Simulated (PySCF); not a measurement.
**BH2Br (SMILES [H]B([H])Br): CIS/ANO-RCC-VTZP (sfX2C, spin of roots triplet)**

Aim: the electrostatic solvation energy at fixed shape (COSMO, dichloromethane) of BH2Br at CIS/ANO-RCC-VTZP (sfX2C, spin of roots triplet), from 2 runs. The job is set up through a Python script.

The results are computed with PySCF 2.14.0.

8 further runs of the same task are left out: 2 for a known fault of the program, 6 set aside as unsound or not needed.

## Step 1: The system as given

BH2Br has 4 atoms, charge 0, and is taken as a singlet. As SMILES, `[H]B([H])Br`. Geometry: relaxed at GFN2-xTB.

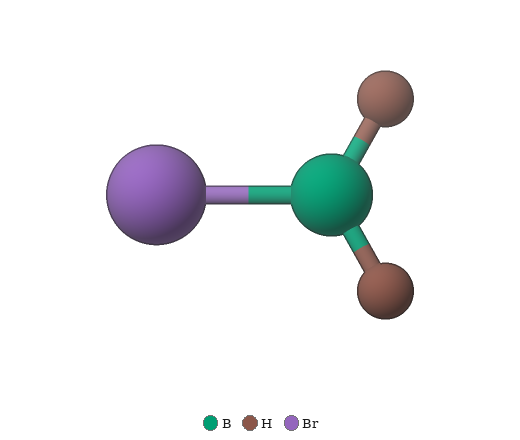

The structure, seen from a chosen angle (boron teal, hydrogen brown, bromine purple).

## Step 2: The vertical excitations at CIS/ANO-RCC-VTZP (sfX2C, spin of roots triplet)

File input.py:

```python
from pyscf import gto, tdscf

mol = gto.Mole()
mol.atom = '''
B
H 1 1.169644
H 1 1.16961 2 121.85617
Br 1 1.841674 3 119.08166 2 -179.99499
'''
mol.basis = 'ano-rcc-vtzp'
mol.spin = 0
mol.max_memory = 1860
mol.charge = 0
mol.verbose = 4
mol.build()

calc0 = mol.RHF()
calc0 = calc0.x2c()
calc0.kernel()

energy = calc0.e_tot
print('Final energy', energy)

td = tdscf.TDA(calc0)
td.nstates = 10
td.singlet = False
td.kernel()
td.analyze()
roots = td.e * 27.211386
```

Command:

```console
$ OMP_NUM_THREADS=1 python input.py
```

The program printed:

```text
PySCF version 2.14.0

[INPUT] num. atoms = 4
[INPUT] num. electrons = 42
[INPUT] charge = 0
[INPUT] spin (= nelec alpha-beta = 2S) = 0
[INPUT] symmetry False subgroup None
[INPUT] Mole.unit = angstrom
[INPUT] Symbol           X                Y                Z      unit          X                Y                Z       unit  Magmom
[INPUT]  1 B      0.000000000000   0.000000000000   0.000000000000 AA    0.000000000000   0.000000000000   0.000000000000 Bohr   0.0
[INPUT]  2 H      1.169644000000   0.000000000000   0.000000000000 AA    2.210306823241   0.000000000000   0.000000000000 Bohr   0.0
[INPUT]  3 H     -0.617306983120   0.000000000000   0.993438292342 AA   -1.166541132878   0.000000000000   1.877326294182 Bohr   0.0
[INPUT]  4 Br    -0.894608535396   0.000140735425  -1.609794605180 AA   -1.690565120597   0.000265951410  -3.042070920592 Bohr   0.0

nuclear repulsion = 69.2166821202193
number of shells = 14
number of NR pGTOs = 311
number of NR cGTOs = 101
basis = ano-rcc-vtzp
ecp = {}

******** <class 'pyscf.x2c.sfx2c1e.sfX2C1eRHF'> ********
method = sfX2C1eRHF
initial guess = minao
damping factor = 0
level_shift factor = 0
DIIS = <class 'pyscf.scf.diis.CDIIS'>
diis_start_cycle = 1
diis_space = 8
diis_damp = 0
SCF conv_tol = 1e-09
SCF conv_tol_grad = None
SCF max_cycles = 50
direct_scf = True
direct_scf_tol = 1e-13

******** <class 'pyscf.x2c.sfx2c1e.SpinFreeX2CHelper'> ********
approx = 1e
xuncontract = 1
Set gradient conv threshold to 3.16228e-05
Initial guess from minao.
init E= -2630.4465294253
  HOMO = -0.325634503386498  LUMO = -0.000542531290395942  gap/eV = 8.84620
cycle= 1 E= -2630.30285478939  delta_E= 0.144  |g|= 0.271  |ddm|=  2.2
  HOMO = -0.406950651631787  LUMO = 0.0305758809659142  gap/eV = 11.90570
cycle= 2 E= -2630.32917222434  delta_E= -0.0263  |g|= 0.122  |ddm|= 0.459
  HOMO = -0.410895498321123  LUMO = 0.0579315231965138  gap/eV = 12.75743
cycle= 3 E= -2630.33353067056  delta_E= -0.00436  |g|= 0.0288  |ddm|= 0.165
  HOMO = -0.408596361266753  LUMO = 0.0578544623500292  gap/eV = 12.69277
cycle= 4 E= -2630.33394257979  delta_E= -0.000412  |g|= 0.0058  |ddm|= 0.0578
  HOMO = -0.409248493454339  LUMO = 0.0577095697323914  gap/eV = 12.70658
cycle= 5 E= -2630.33396004189  delta_E= -1.75e-05  |g|= 0.00175  |ddm|= 0.0107
  HOMO = -0.409178631407796  LUMO = 0.057698654420321  gap/eV = 12.70438
cycle= 6 E= -2630.33396254638  delta_E= -2.5e-06  |g|= 0.00059  |ddm|= 0.00401
  HOMO = -0.4092324952223  LUMO = 0.0576960881428933  gap/eV = 12.70577
cycle= 7 E= -2630.33396290112  delta_E= -3.55e-07  |g|= 0.000151  |ddm|= 0.00172
  HOMO = -0.409207686336371  LUMO = 0.0576978376520827  gap/eV = 12.70515
cycle= 8 E= -2630.33396292286  delta_E= -2.17e-08  |g|= 3.45e-05  |ddm|= 0.000418
  HOMO = -0.409209817301763  LUMO = 0.0576974926513662  gap/eV = 12.70520
cycle= 9 E= -2630.33396292414  delta_E= -1.28e-09  |g|= 7.81e-06  |ddm|= 0.00011
  HOMO = -0.409208241595056  LUMO = 0.0576974298780946  gap/eV = 12.70515
cycle= 10 E= -2630.33396292421  delta_E= -6.37e-11  |g|= 1.14e-06  |ddm|= 2.67e-05
  HOMO = -0.409208340572453  LUMO = 0.0576973958886174  gap/eV = 12.70515
Extra cycle  E= -2630.33396292421  delta_E= 1.36e-12  |g|= 4.93e-07  |ddm|= 2.83e-06
converged SCF energy = -2630.33396292421
Final energy -2630.3339629242064

******** <class 'pyscf.tdscf.rhf.TDA'> for <class 'pyscf.x2c.sfx2c1e.sfX2C1eRHF'> ********
nstates = 10 triplet
deg_eia_thresh = 1.000e-03
wfnsym = None
conv_tol = 1e-05
eigh lindep = 1e-12
eigh level_shift = 0
eigh max_cycle = 100

Excitation energies (eV)
[ 5.21965352  6.30163094  6.95060458  7.79106021  8.24838356  8.27477251
  9.11988429  9.12644003  9.32332181 10.29549417]

** Triplet excitation energies and oscillator strengths **
      18 -> 23        0.28585
      21 -> 23       -0.63174
      20 -> 23        0.69044
      20 -> 35        0.13242
      17 -> 23       -0.13214
      19 -> 23        0.67183
      18 -> 23        0.62048
      21 -> 23        0.29094
      21 -> 35        0.10157
      21 -> 22        0.64128
      21 -> 25       -0.16644
      21 -> 27        0.14553
      21 -> 30       -0.11618
      21 -> 25       -0.61052
      21 -> 27       -0.11625
      21 -> 30        0.27346
      21 -> 24       -0.64070
      21 -> 28       -0.17032
      21 -> 31        0.10655
      17 -> 23       -0.11664
      20 -> 25       -0.61315
      20 -> 30        0.25384
      20 -> 33       -0.10574
      20 -> 22       -0.62517
      20 -> 27       -0.18175
      20 -> 30        0.23874
      19 -> 22        0.14684
      19 -> 25        0.51644
      19 -> 27        0.10250
      19 -> 30       -0.36491
      21 -> 24        0.12803
      21 -> 31        0.11215

** Transition electric dipole moments (AU) **
state          X           Y           Z        Dip. S.      Osc.
  1         0.0000      0.0000      0.0000      0.0000      0.0000
  2         0.0000      0.0000      0.0000      0.0000      0.0000
  3         0.0000      0.0000      0.0000      0.0000      0.0000
  4         0.0000      0.0000      0.0000      0.0000      0.0000
  5         0.0000      0.0000      0.0000      0.0000      0.0000
  6         0.0000      0.0000      0.0000      0.0000      0.0000
  7         0.0000      0.0000      0.0000      0.0000      0.0000
  8         0.0000      0.0000      0.0000      0.0000      0.0000
  9         0.0000      0.0000      0.0000      0.0000      0.0000
 10         0.0000      0.0000      0.0000      0.0000      0.0000

** Transition velocity dipole moments (imaginary part, AU) **
state          X           Y           Z        Dip. S.      Osc.
  1        -0.0000     -0.0000     -0.0000      0.0000      0.0000
  2        -0.0000     -0.0000     -0.0000      0.0000      0.0000
  3        -0.0000     -0.0000     -0.0000      0.0000      0.0000
  4        -0.0000     -0.0000     -0.0000      0.0000      0.0000
  5        -0.0000     -0.0000     -0.0000      0.0000      0.0000
  6        -0.0000     -0.0000     -0.0000      0.0000      0.0000
  7        -0.0000     -0.0000     -0.0000      0.0000      0.0000
  8        -0.0000     -0.0000     -0.0000      0.0000      0.0000
  9        -0.0000     -0.0000     -0.0000      0.0000      0.0000
 10        -0.0000     -0.0000     -0.0000      0.0000      0.0000

** Transition magnetic dipole moments (imaginary part, AU) **
state          X           Y           Z
  1        -0.0000     -0.0000     -0.0000
  2        -0.0000     -0.0000     -0.0000
  3        -0.0000     -0.0000     -0.0000
  4        -0.0000     -0.0000     -0.0000
  5        -0.0000     -0.0000     -0.0000
  6        -0.0000     -0.0000     -0.0000
  7        -0.0000     -0.0000     -0.0000
  8        -0.0000     -0.0000     -0.0000
  9        -0.0000     -0.0000     -0.0000
 10        -0.0000     -0.0000     -0.0000
```

It took 33 s on 1 thread of Arm Neoverse V1, shared host; peak memory 0.26 GiB.

The roots found:

```
excited state  energy (eV)
            1        5.220
            2        6.302
            3        6.951
            4        7.791
            5        8.248
            6        8.275
            7        9.120
            8        9.126
            9        9.323
           10       10.295
```

## Step 3: The vertical excitations at CIS/ANO-RCC-VTZP (sfX2C, COSMO dichloromethane, spin of roots triplet)

File input.py:

```python
from pyscf import gto, tdscf, solvent

mol = gto.M(
    atom='''
B
H 1 1.169644
H 1 1.16961 2 121.85617
Br 1 1.841674 3 119.08166 2 -179.99499
''',
    basis='ano-rcc-vtzp',
    verbose=4,
    spin=0,
    max_memory=1860,
)

mf = mol.RHF()
mf = mf.sfx2c1e()
mf = mf.PCM()
mf.with_solvent.method = 'COSMO'
mf.with_solvent.eps = 8.93
mf.kernel()

e_tot = mf.e_tot
print('E = %.10f Eh' % e_tot)

td = mf.TDA()
td.nstates = 10
td.singlet = False
td.kernel()
td.analyze()
roots = td.e * 27.211386
```

Command:

```console
$ OMP_NUM_THREADS=1 python input.py
```

The program printed:

```text
PySCF version 2.14.0

[INPUT] num. atoms = 4
[INPUT] num. electrons = 42
[INPUT] charge = 0
[INPUT] spin (= nelec alpha-beta = 2S) = 0
[INPUT] symmetry False subgroup None
[INPUT] Mole.unit = angstrom
[INPUT] Symbol           X                Y                Z      unit          X                Y                Z       unit  Magmom
[INPUT]  1 B      0.000000000000   0.000000000000   0.000000000000 AA    0.000000000000   0.000000000000   0.000000000000 Bohr   0.0
[INPUT]  2 H      1.169644000000   0.000000000000   0.000000000000 AA    2.210306823241   0.000000000000   0.000000000000 Bohr   0.0
[INPUT]  3 H     -0.617306983120   0.000000000000   0.993438292342 AA   -1.166541132878   0.000000000000   1.877326294182 Bohr   0.0
[INPUT]  4 Br    -0.894608535396   0.000140735425  -1.609794605180 AA   -1.690565120597   0.000265951410  -3.042070920592 Bohr   0.0

nuclear repulsion = 69.2166821202193
number of shells = 14
number of NR pGTOs = 311
number of NR cGTOs = 101
basis = ano-rcc-vtzp
ecp = {}

******** <class 'pyscf.solvent._attach_solvent.PCMsfX2C1eRHF'> ********
method = PCMsfX2C1eRHF
initial guess = minao
damping factor = 0
level_shift factor = 0
DIIS = <class 'pyscf.scf.diis.CDIIS'>
diis_start_cycle = 1
diis_space = 8
diis_damp = 0
SCF conv_tol = 1e-09
SCF conv_tol_grad = None
SCF max_cycles = 50
direct_scf = True
direct_scf_tol = 1e-13

******** <class 'pyscf.x2c.sfx2c1e.SpinFreeX2CHelper'> ********
approx = 1e
xuncontract = 1
******** <class 'pyscf.solvent.pcm.PCM'> (In testing) ********

WARN: PCM is an experimental feature. It is still in testing.
Features and APIs may be changed in the future.

lebedev_order = 29 (302 grids per sphere)
eps = 8.93
frozen = False
Set gradient conv threshold to 3.16228e-05
[... 1 set-up line as earlier in the session ...]
PCM E_diel = -9.97350120409968e-05
Solvent Energy = -9.97350120409968e-05
init E= -2630.44662916031
  HOMO = -0.321420721188613  LUMO = 0.00302676930498613  gap/eV = 8.82867
PCM E_diel = -0.00255174647053378
Solvent Energy = -0.00255174647053378
cycle= 1 E= -2630.30549023419  delta_E= 0.141  |g|= 0.261  |ddm|=  2.2
  HOMO = -0.409276622679707  LUMO = 0.0421281809495735  gap/eV = 12.28335
PCM E_diel = -0.000709440696970575
Solvent Energy = -0.000709440696970575
cycle= 2 E= -2630.33144654234  delta_E= -0.026  |g|= 0.102  |ddm|= 0.425
  HOMO = -0.409997325362216  LUMO = 0.0612978966104443  gap/eV = 12.82460
PCM E_diel = -0.00103606505739514
Solvent Energy = -0.00103606505739514
cycle= 3 E= -2630.33454307571  delta_E= -0.0031  |g|= 0.0264  |ddm|= 0.151
  HOMO = -0.408213328685759  LUMO = 0.0614336065655259  gap/eV = 12.77974
PCM E_diel = -0.00102912424778909
Solvent Energy = -0.00102912424778909
cycle= 4 E= -2630.33490277287  delta_E= -0.00036  |g|= 0.00574  |ddm|= 0.0547
  HOMO = -0.408960486674227  LUMO = 0.0613814975260638  gap/eV = 12.79866
PCM E_diel = -0.00103590772680179
Solvent Energy = -0.00103590772680179
cycle= 5 E= -2630.33491970737  delta_E= -1.69e-05  |g|= 0.00178  |ddm|= 0.0106
  HOMO = -0.408902445081171  LUMO = 0.0613791479767407  gap/eV = 12.79701
PCM E_diel = -0.00104296487608622
Solvent Energy = -0.00104296487608622
cycle= 6 E= -2630.33492256084  delta_E= -2.85e-06  |g|= 0.000571  |ddm|= 0.00459
  HOMO = -0.40894227935568  LUMO = 0.0613801329551187  gap/eV = 12.79812
PCM E_diel = -0.00104578450979766
Solvent Energy = -0.00104578450979766
cycle= 7 E= -2630.33492291629  delta_E= -3.55e-07  |g|= 0.000142  |ddm|= 0.00178
  HOMO = -0.40891970398182  LUMO = 0.0613807660600489  gap/eV = 12.79753
PCM E_diel = -0.00104627144573784
Solvent Energy = -0.00104627144573784
cycle= 8 E= -2630.3349229361  delta_E= -1.98e-08  |g|= 3.36e-05  |ddm|= 0.000409
  HOMO = -0.408921325460906  LUMO = 0.0613806052861001  gap/eV = 12.79757
PCM E_diel = -0.00104634486634145
Solvent Energy = -0.00104634486634145
cycle= 9 E= -2630.33492293735  delta_E= -1.26e-09  |g|= 7.05e-06  |ddm|= 0.00011
  HOMO = -0.408920140588005  LUMO = 0.0613806373101387  gap/eV = 12.79754
PCM E_diel = -0.00104636720809527
Solvent Energy = -0.00104636720809527
cycle= 10 E= -2630.33492293741  delta_E= -5.46e-11  |g|= 1.03e-06  |ddm|= 2.46e-05
  HOMO = -0.408920202966689  LUMO = 0.0613806278111824  gap/eV = 12.79754
PCM E_diel = -0.00104637173892599
Solvent Energy = -0.00104637173892599
Extra cycle  E= -2630.33492293741  delta_E= -1.82e-12  |g|= 4.4e-07  |ddm|= 2.5e-06
converged SCF energy = -2630.33492293741
E = -2630.3349229374 Eh

******** <class 'pyscf.solvent._attach_solvent.PCMTDA'> for <class 'pyscf.solvent._attach_solvent.PCMsfX2C1eRHF'> ********
nstates = 10 triplet
deg_eia_thresh = 1.000e-03
wfnsym = None
conv_tol = 1e-05
eigh lindep = 1e-12
eigh level_shift = 0
eigh max_cycle = 100

Solvent model for TDDFT:
******** <class 'pyscf.solvent.pcm.PCM'> (In testing) ********

WARN: PCM is an experimental feature. It is still in testing.
Features and APIs may be changed in the future.

lebedev_order = 29 (302 grids per sphere)
eps = 1.78
frozen = False
TDDFT non-equilibrium solvation with eps=1.78
Excitation energies (eV)
[ 5.29578615  6.45791109  7.01367975  7.89299596  8.2829185   8.33100702
  9.14412271  9.15303093  9.37963439 10.3050347 ]

** Triplet excitation energies and oscillator strengths **
      18 -> 23        0.29806
      21 -> 23       -0.62570
      20 -> 23        0.69019
      20 -> 35       -0.13331
      17 -> 23        0.13612
      19 -> 23       -0.67104
      18 -> 23        0.61468
      21 -> 23        0.30349
      21 -> 35       -0.10392
      21 -> 22       -0.50146
      21 -> 25        0.46088
      21 -> 22        0.40539
      21 -> 25        0.43342
      21 -> 27        0.17763
      21 -> 30       -0.29587
      17 -> 23        0.11230
      20 -> 22       -0.12857
      20 -> 25        0.61521
      20 -> 30       -0.23537
      20 -> 33        0.10418
      21 -> 24        0.63701
      21 -> 28        0.18221
      21 -> 31       -0.10419
      20 -> 22       -0.61294
      20 -> 27       -0.19427
      20 -> 30        0.26044
      19 -> 22       -0.11777
      19 -> 25       -0.52373
      19 -> 30        0.36486
      21 -> 24       -0.12852
      21 -> 31       -0.10950

** Transition electric dipole moments (AU) **
state          X           Y           Z        Dip. S.      Osc.
  1         0.0000      0.0000      0.0000      0.0000      0.0000
  2         0.0000      0.0000      0.0000      0.0000      0.0000
  3         0.0000      0.0000      0.0000      0.0000      0.0000
  4         0.0000      0.0000      0.0000      0.0000      0.0000
  5         0.0000      0.0000      0.0000      0.0000      0.0000
  6         0.0000      0.0000      0.0000      0.0000      0.0000
  7         0.0000      0.0000      0.0000      0.0000      0.0000
  8         0.0000      0.0000      0.0000      0.0000      0.0000
  9         0.0000      0.0000      0.0000      0.0000      0.0000
 10         0.0000      0.0000      0.0000      0.0000      0.0000

** Transition velocity dipole moments (imaginary part, AU) **
state          X           Y           Z        Dip. S.      Osc.
  1        -0.0000     -0.0000     -0.0000      0.0000      0.0000
  2        -0.0000     -0.0000     -0.0000      0.0000      0.0000
  3        -0.0000     -0.0000     -0.0000      0.0000      0.0000
  4        -0.0000     -0.0000     -0.0000      0.0000      0.0000
  5        -0.0000     -0.0000     -0.0000      0.0000      0.0000
  6        -0.0000     -0.0000     -0.0000      0.0000      0.0000
  7        -0.0000     -0.0000     -0.0000      0.0000      0.0000
  8        -0.0000     -0.0000     -0.0000      0.0000      0.0000
  9        -0.0000     -0.0000     -0.0000      0.0000      0.0000
 10        -0.0000     -0.0000     -0.0000      0.0000      0.0000

** Transition magnetic dipole moments (imaginary part, AU) **
state          X           Y           Z
  1        -0.0000     -0.0000     -0.0000
  2        -0.0000     -0.0000     -0.0000
  3        -0.0000     -0.0000     -0.0000
  4        -0.0000     -0.0000     -0.0000
  5        -0.0000     -0.0000     -0.0000
  6        -0.0000     -0.0000     -0.0000
  7        -0.0000     -0.0000     -0.0000
  8        -0.0000     -0.0000     -0.0000
  9        -0.0000     -0.0000     -0.0000
 10        -0.0000     -0.0000     -0.0000
```

Run time: 50 s. Hardware: 1 thread of Arm Neoverse V1, shared host; peak memory 0.32 GiB.

The roots found:

```
excited state  energy (eV)
            1        5.296
            2        6.458
            3        7.014
            4        7.893
            5        8.283
            6        8.331
            7        9.144
            8        9.153
            9        9.380
           10       10.305
```

## Step 4: Outcome

Level: CIS/ANO-RCC-VTZP (sfX2C, spin of roots triplet).

```
                                                     quantity           value
                 gas phase: ground-state or mean-field energy  -2630.33396 Eh
              gas phase: dipole moment (Hartree–Fock density)          0.76 D
               gas phase: HOMO energy (Hartree–Fock orbitals)       -11.14 eV
               gas phase: LUMO energy (Hartree–Fock orbitals)         1.57 eV
             gas phase: HOMO–LUMO gap (Hartree–Fock orbitals)        12.71 eV
                  gas phase: lowest triplet excitation energy         5.22 eV
    COSMO, dichloromethane: ground-state or mean-field energy  -2630.33492 Eh
 COSMO, dichloromethane: dipole moment (Hartree–Fock density)          0.95 D
  COSMO, dichloromethane: HOMO energy (Hartree–Fock orbitals)       -11.13 eV
  COSMO, dichloromethane: LUMO energy (Hartree–Fock orbitals)         1.67 eV
COSMO, dichloromethane: HOMO–LUMO gap (Hartree–Fock orbitals)        12.80 eV
           COSMO, dichloromethane: solvent term in the energy     -2.7 kJ/mol
     COSMO, dichloromethane: lowest triplet excitation energy         5.30 eV
             energy change from gas to solvent at fixed shape       -0.026 eV
```

What this shows: The solvent model (COSMO, dichloromethane) lowers the energy by 0.03 eV (−2.5 kJ/mol) at the same shape. It holds the electrostatic part alone, without cavity or dispersion terms. Mulliken charges (gas phase) of the mean-field density run from -0.12 on Br4 to +0.09 on H3; they depend strongly on the basis.
